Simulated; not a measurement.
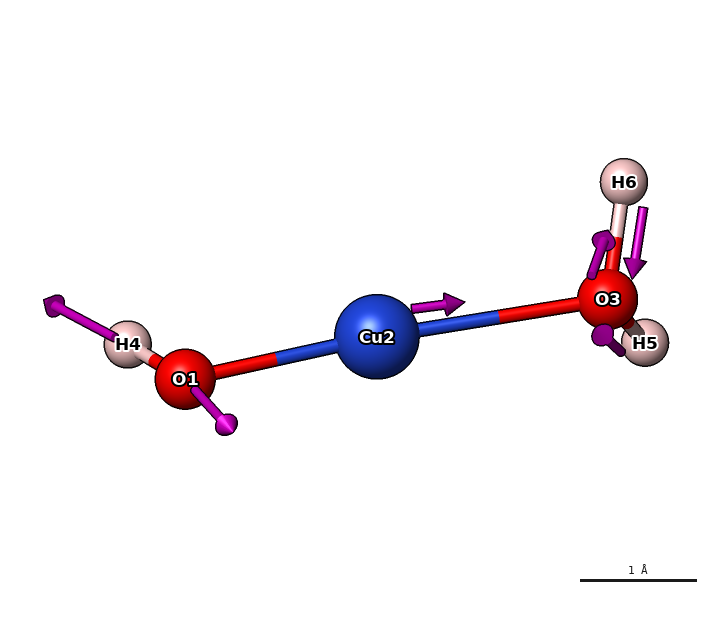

Arrows show the forces on the atoms, 0.3 Å of arrow for 1 eV/Å; forces under a tenth of the largest aren't drawn. The species is neutral and a spin singlet. Level of theory: PBE-D4/def2-TZVPP.

Q: Which bond do the forces act along most?

A: O1–H4, now 0.913 Å: the forces push its atoms apart, so a first step downhill lengthens it.

List the force components in the frame of the picture (x right, y up, z towards the viewer), in eV/Å.

| atom | Fx | Fy | Fz |
| --- | --- | --- | --- |
| O1 | 1.12 | −1.24 | 2.76 |
| Cu2 | 1.57 | 0.21 | −0.28 |
| O3 | 0.48 | 1.35 | −1.89 |
| H4 | −2.08 | 1.10 | −2.63 |
| H5 | −0.76 | 0.71 | 1.81 |
| H6 | −0.33 | −2.12 | 0.23 |

Run time: the PBE-D4/def2-TZVPP run behind this (6 atoms in its input) took 1.3 s (wall time) on 4 threads (processor not recorded). The program was a development build.
